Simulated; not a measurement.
# States layer by layer in Li/Pb(111)

The density of states of Li/Pb(111), projected onto the atoms of each layer (PBE, 5 × 5 k-points in the plane). Symbols along the top name the layers, the dashed line is the Fermi level. The brightest or darkest 1 % of values share one colour.

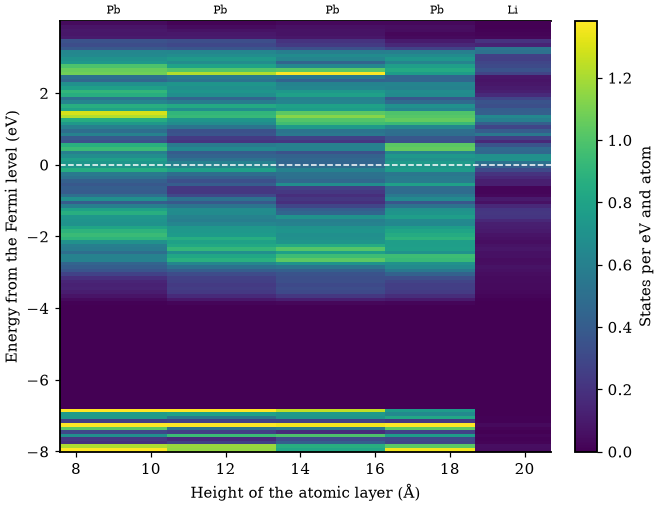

Within 1 eV of the Fermi level the Pb layer at 17.7 Å has the most states, 0.64 per eV and atom, and the Li layer at 19.7 Å the fewest, 0.30. There is one Li atom to 21.2 Å² of surface. Li sits on the upper face alone, in hcp hollows; whether it would rather sit elsewhere isn't told here. The lower face is bare. Spin–orbit coupling is left out.

Values given without a source come from calculations.

Measured cost: 4.2 min on 4 threads of Arm Neoverse V1, shared host (relaxation of atoms and DOS, PBE, LiPb8, 18 atoms, k-mesh 5×5×1, cutoff 420 eV).
